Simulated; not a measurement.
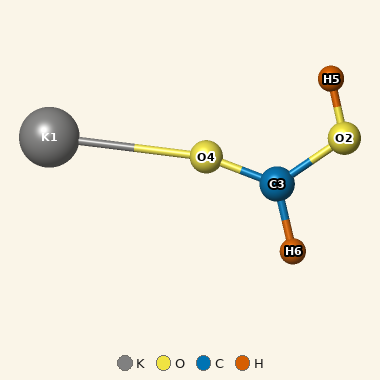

The system is CH₂KO₂, charge +1; the picture shows the reference structure. Coordinates scanned: (1) separation of O4 and K1 along their line in the relaxed pair; (2) sideways slip of K1. Nothing is relaxed (both partners rigid). The scan uses a 9 × 9 grid. Points are written as (first, second). Energies: cm⁻¹, counted from the lowest grid point. The calculation used RKS B3LYP-D4/def2-SVPD.

Its coordinates:

| atom | x (Å) | y (Å) | z (Å) |
| --- | --- | --- | --- |
| K | -0.3173 | -0.0309 | -3.2346 |
| O | 0.5511 | -0.2046 | 1.4363 |
| C | -0.2831 | 0.1815 | 0.4999 |
| O | -0.1187 | 0.0200 | -0.6971 |
| H | 1.3346 | -0.6447 | 1.0608 |
| H | -1.1667 | 0.6787 | 0.9347 |

Range: separation of O4 and K1 along their line in the relaxed pair from 2.138 to 3.538 Å; sideways slip of K1 from −1.500 to 1.500 Å.

> Predict the map.

The lowest grid point is at (2.493 Å, 0.000 Å). No other kind of well shows on this grid. The highest grid point, (2.138 Å, 0.000 Å), lies 3578 cm⁻¹ above the lowest. Round the minimum the two coordinates are weakly coupled (coupling −0.09 in units of the two stiffnesses).

```tsv
second ↓, first →	2.138	2.215	2.339	2.493	2.669	2.863	3.074	3.300	3.538
1.500	765	762	868	1091	1330	1641	2187	2795	3370
1.125	839	549	388	514	851	1210	1662	2325	2985
0.750	1781	985	320	155	424	888	1325	1967	2688
0.375	3050	1717	514	26	171	660	1159	1758	2509
0.000	3578	2028	613	0	99	595	1125	1711	2467
−0.375	2848	1579	450	18	203	715	1224	1822	2566
−0.750	1541	829	262	177	504	1003	1456	2090	2797
−1.125	711	486	404	601	993	1390	1851	2499	3137
−1.500	785	819	976	1252	1543	1885	2422	3007	3555
```

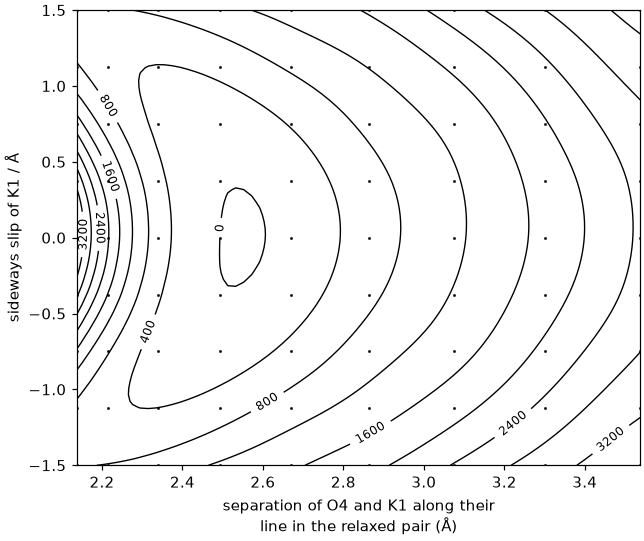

In the figure: contour lines labelled in cm⁻¹, dots at the grid points. Between grid points the surface is interpolated.

Each point was launched as `dft run input.yaml --threads 1 --pin off --max-ram 2560MiB --backend cpu --events-out ev --progress --plain --runs-dir out`. The whole map (81 points run) took 7.1 min on 1 thread of Arm Neoverse V2, with other jobs on the host.
